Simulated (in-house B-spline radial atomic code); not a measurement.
The calculation used an in-house B-spline radial code at this level: scalar-relativistic (spin-free one-electron X2C) r2SCAN0, spin-polarised, spherical fractional occupations, Fermi nucleus, basis-set limit. The occupation of the 5f shell is varied from Bk⁶⁺ ([Rn] 5f5 (high spin)) to Bk⁵⁺ ([Rn] 5f6 (high spin)), with spherical fractional occupations. Wanted, and plotted below: the total energy less the straight line between the end points.

The curve is convex (below the straight line), with the largest deviation among the points computed, −2.15 eV, at 0.5. The end points differ by 76.8 eV, the energy to take the electron out. Convexity is the mark of the delocalisation error, which puts fractional charges too low; for p, d and f shells the spherical spreading of the fraction adds to it. Exact exchange at spherical fractional occupations leaves self-interaction in partly filled shells, which adds to the curvature.

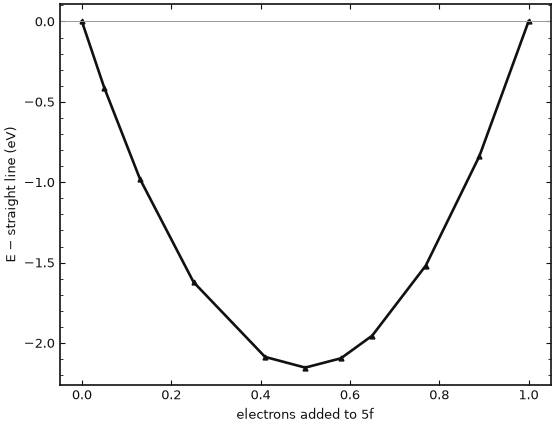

Run times: 11 timed runs behind this took 0.36 to 0.47 s of wall time each (median 0.38 s), on one thread (processor not recorded).
